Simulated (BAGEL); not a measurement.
# HF/6-31G(d) (density fitting with qzvpp-jkfit, spherical functions) run of SiNH2Cl2F (SMILES N[Si](F)(Cl)Cl)

Aim: the vertical singlet–triplet gap of SiNH2Cl2F at HF/6-31G* (density fitting with qzvpp-jkfit, spherical functions), from 2 runs. 

The results are computed with BAGEL 1.2.2.

3 further runs of the same task are left out: 1 that didn't finish, 2 set aside as unsound or not needed.

### 1 The molecule

SiNH2Cl2F has 7 atoms, charge 0, and is taken as a singlet. As SMILES, `N[Si](F)(Cl)Cl`. The coordinates come from a PBE0-D4/def2-TZVP relaxation. This is one conformer, not always the lowest.

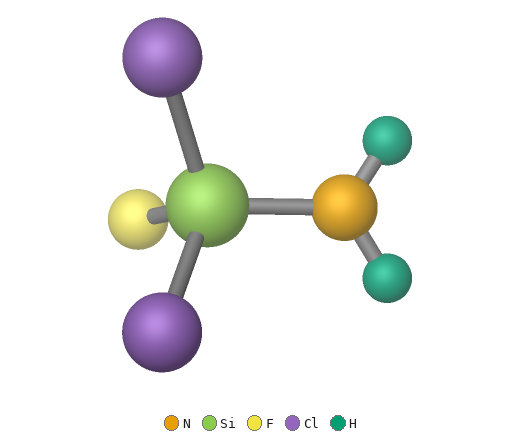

The structure, seen from a chosen angle (nitrogen amber, silicon green, fluorine yellow, chlorine purple, hydrogen teal).

### 2 The energy at HF/6-31G(d) (density fitting with qzvpp-jkfit, spherical functions)

Contents of calc.json:

```json
{ "bagel" : [

{
  "title" : "molecule",
  "basis" : "6-31gs.json",
  "df_basis" : "qzvpp-jkfit",
  "angstrom" : true,
  "geometry" : [
    { "atom" : "N", "xyz" : [      -1.059000,       0.085800,       0.191700 ] },
    { "atom" : "Si", "xyz" : [       0.586500,      -0.079400,      -0.080300 ] },
    { "atom" : "F", "xyz" : [       1.378000,      -0.829500,       1.069700 ] },
    { "atom" : "Cl", "xyz" : [       0.882000,      -1.181400,      -1.756200 ] },
    { "atom" : "Cl", "xyz" : [       1.429700,       1.759200,      -0.216600 ] },
    { "atom" : "H", "xyz" : [      -1.715300,      -0.648800,      -0.008700 ] },
    { "atom" : "H", "xyz" : [      -1.440600,       0.826200,       0.754600 ] }
  ]
},

{
  "title" : "hf"
},

{
  "title" : "print",
  "file" : "orbitals.molden",
  "orbitals" : true
}

]}
```

The basis set 6-31G* is read from a file made from the Basis Set Exchange's data (not shown).

Started as:

```
$ BAGEL_NUM_THREADS=1 BAGEL calc.json > calc.out
```

What it wrote:

```text
* using 1 threads per process

  ===============================================================
  ===============================================================

  *** Geometry ***

  { "atom" : "N", "xyz" : [     -2.001220,      0.162139,      0.362260 ] },
  { "atom" : "Si", "xyz" : [      1.108324,     -0.150044,     -0.151745 ] },
  { "atom" : "F", "xyz" : [      2.604043,     -1.567528,      2.021440 ] },
  { "atom" : "Cl", "xyz" : [      1.666738,     -2.232522,     -3.318737 ] },
  { "atom" : "Cl", "xyz" : [      2.701741,      3.324406,     -0.409315 ] },
  { "atom" : "H", "xyz" : [     -3.241447,     -1.226054,     -0.016441 ] },
  { "atom" : "H", "xyz" : [     -2.722339,      1.561292,      1.425987 ] },

  Number of auxiliary basis functions:      574

  Since a DF basis is specified, we compute 2- and 3-index integrals:
    o Being stored without compression. Storage requirement is 0.034 GB

  Number of basis functions:       86
  Number of electrons      :       66

    * METHOD: MOLECULE                             0.36

  *** RHF ***

  === Nuclear Repulsion ===
   379.5098614262

      * DIIS with orbital gradients will be used.

  === RHF iteration (6-31gs.json) ===
      0      -1362.90930480          0.01919443           0.13
      1      -1363.07005050          0.01101629           0.11
      2      -1363.13442677          0.00103485           0.11
      3      -1363.13527151          0.00036609           0.14
      4      -1363.13537127          0.00006854           0.11
      5      -1363.13537529          0.00001956           0.11
      6      -1363.13537571          0.00000726           0.11
      7      -1363.13537578          0.00000154           0.11
      8      -1363.13537579          0.00000039           0.11
      9      -1363.13537579          0.00000015           0.11
     10      -1363.13537579          0.00000007           0.11
     11      -1363.13537579          0.00000002           0.12
     12      -1363.13537579          0.00000001           0.11
    * SCF iteration converged.

    * Permanent dipole moment:
           (    1.181079,    -0.043227,    -0.340294) a.u.

    * METHOD: HF                                   1.75

    * METHOD: PRINT                                0.03

  ===============================================================
```

Run time: 2.4 s. Hardware: 1 thread of AMD EPYC 7B13 (Zen 3), shared host; peak memory 0.16 GiB.

### 3 The triplet

Contents of input.json:

```json
{ "bagel": [

{
  "title": "molecule",
  "basis": "6-31gs.json",
  "df_basis": "qzvpp-jkfit",
  "angstrom": "true",
  "geometry": [
    { "atom": "N", "xyz": [   -1.059000,    0.085800,    0.191700 ] },
    { "atom": "Si", "xyz": [    0.586500,   -0.079400,   -0.080300 ] },
    { "atom": "F", "xyz": [    1.378000,   -0.829500,    1.069700 ] },
    { "atom": "Cl", "xyz": [    0.882000,   -1.181400,   -1.756200 ] },
    { "atom": "Cl", "xyz": [    1.429700,    1.759200,   -0.216600 ] },
    { "atom": "H", "xyz": [   -1.715300,   -0.648800,   -0.008700 ] },
    { "atom": "H", "xyz": [   -1.440600,    0.826200,    0.754600 ] }
  ]
},
{
  "title": "uhf",
  "charge": 0,
  "nopen": 2
},
{
  "title": "print",
  "file": "orbitals.molden",
  "orbitals": "true"
}

]}
```

The basis set 6-31G* is read from a file made from the Basis Set Exchange's data (not shown).

Started as:

```
$ BAGEL_NUM_THREADS=1 BAGEL input.json > input.out
```

What it wrote:

```text
* using 1 threads per process

  ===============================================================
  ===============================================================

  *** Geometry ***

  { "atom" : "N", "xyz" : [     -2.001220,      0.162139,      0.362260 ] },
  { "atom" : "Si", "xyz" : [      1.108324,     -0.150044,     -0.151745 ] },
  { "atom" : "F", "xyz" : [      2.604043,     -1.567528,      2.021440 ] },
  { "atom" : "Cl", "xyz" : [      1.666738,     -2.232522,     -3.318737 ] },
  { "atom" : "Cl", "xyz" : [      2.701741,      3.324406,     -0.409315 ] },
  { "atom" : "H", "xyz" : [     -3.241447,     -1.226054,     -0.016441 ] },
  { "atom" : "H", "xyz" : [     -2.722339,      1.561292,      1.425987 ] },

  Number of auxiliary basis functions:      574

  Since a DF basis is specified, we compute 2- and 3-index integrals:
    o Being stored without compression. Storage requirement is 0.034 GB

  Number of basis functions:       86
  Number of electrons      :       66

    * METHOD: MOLECULE                             0.36

  *** Open-shell HF ***

  === Nuclear Repulsion ===
   379.5098614262

      * DIIS with orbital gradients will be used.

  === UHF iteration (6-31gs.json) ===
      0      -1362.63053901          0.03167255           0.24
      1      -1362.77916492          0.01993691           0.27
      2      -1362.83102509          0.01221164           0.24
      3      -1362.85669039          0.00180633           0.24
      4      -1362.86284250          0.00108242           0.24
      5      -1362.86664141          0.00072956           0.22
      6      -1362.86852563          0.00037304           0.24
      7      -1362.86918615          0.00015053           0.21
      8      -1362.86930947          0.00011374           0.21
      9      -1362.86935520          0.00003902           0.21
     10      -1362.86936135          0.00003228           0.21
     11      -1362.86936308          0.00001565           0.21
     12      -1362.86936376          0.00000893           0.21
     13      -1362.86936396          0.00000449           0.22
     14      -1362.86936403          0.00000241           0.21
     15      -1362.86936405          0.00000118           0.21
     16      -1362.86936405          0.00000058           0.20
     17      -1362.86936406          0.00000029           0.21
     18      -1362.86936406          0.00000016           0.21
     19      -1362.86936406          0.00000010           0.21
     20      -1362.86936406          0.00000005           0.20
     21      -1362.86936406          0.00000003           0.21
     22      -1362.86936406          0.00000002           0.21
     23      -1362.86936406          0.00000001           0.21
     24      -1362.86936406          0.00000001           0.21
     25      -1362.86936406          0.00000001           0.20
    * SCF iteration converged.

    * S^2 (UHF) is 2.0066

    * Permanent dipole moment:
           (    0.700817,    -0.122054,    -0.020943) a.u.

    * METHOD: UHF                                  5.90

    * METHOD: PRINT                                0.03

  ===============================================================
```

Run time: 6.6 s. Hardware: 1 thread of AMD EPYC 7B13 (Zen 3), shared host; peak memory 0.15 GiB.

### 4 Results

At HF/6-31G* (density fitting with qzvpp-jkfit, spherical functions):

```
                                        quantity           value
                           singlet: total energy  -1363.13538 Eh
                          singlet: dipole moment          3.13 D
                            singlet: HOMO energy       -12.21 eV
                            singlet: LUMO energy         4.61 eV
                          singlet: HOMO–LUMO gap        16.83 eV
                           triplet: total energy  -1362.86936 Eh
                          triplet: dipole moment          1.81 D
                                   triplet: ⟨S²⟩           2.007
vertical energy of the triplet above the singlet        7.239 eV
```

In words: At this shape the triplet lies 7.24 eV (167 kcal/mol) above the singlet.
